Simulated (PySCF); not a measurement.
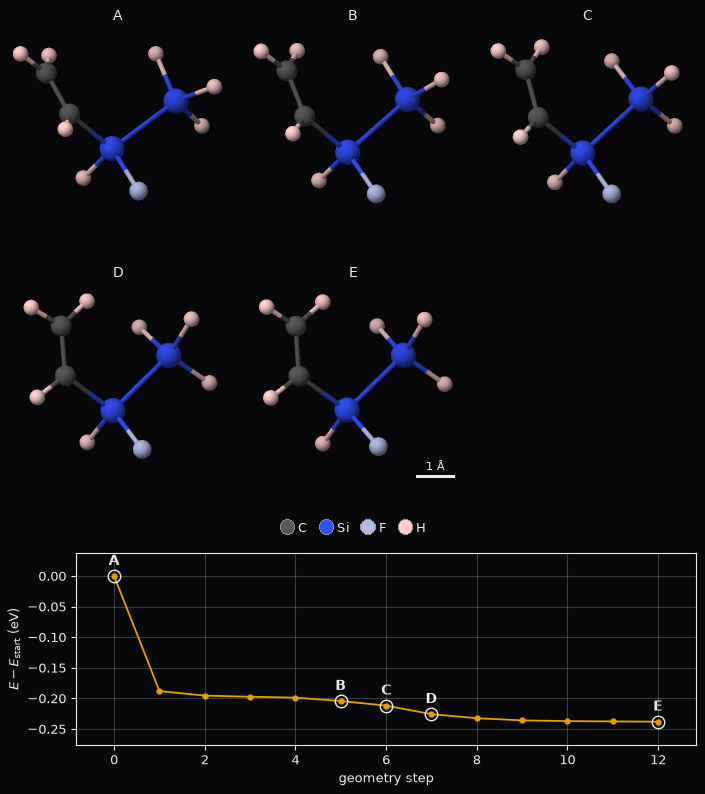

Frames of a relaxation of C$_{2}$H$_{7}$FSi$_{2}$, marked on the history of the run. Style: ball-and-stick. Shown at a tilt.

The start comes from GFN2-xTB. Its atoms were then displaced at random by about 0.01 Å.

Level of theory: PySCF 2.14.0, density-fitted response routines, PBE0-D3(BJ)/def2-SVP geometry optimisation, gas phase. 

**Describe the path.**

An H atom moves most after the best rigid fit: 1.28 Å. Largest moves by element: H 1.28 Å, C 0.46 Å, Si 0.24 Å, F 0.18 Å. Some distances before and after: H–Si 1.436 → 1.495 Å, C–C 1.300 → 1.339 Å, C–H 1.064 → 1.099 Å, H–Si 1.461 → 1.494 Å. Among the angles between lasting bonds that change: Si–Si–H 116.8° → 111.3°, C–Si–F 105.1° → 109.1°, F–Si–H 102.3° → 106.0°. Among other motions, groups turn about C–Si by about 50°, Si–Si by about 20°. After 12 geometry steps the energy has fallen by 0.238 eV. From step 0 to 5: an H atom moves most (0.38 Å), energy −0.204 eV. From step 5 to 6: an H atom moves most (0.32 Å), energy −0.008 eV. From step 6 to 7: an H atom moves most (0.60 Å), energy −0.014 eV. From step 7 to 12: an H atom moves most (0.11 Å), energy −0.012 eV.

Run time: the PBE0-D3(BJ)/def2-SVP geometry optimisation behind this (12 atoms in its input) took 64 s of wall time on one thread of Arm Neoverse V1, with a peak memory of 0.46 GiB. The host was shared, so the time is rough.
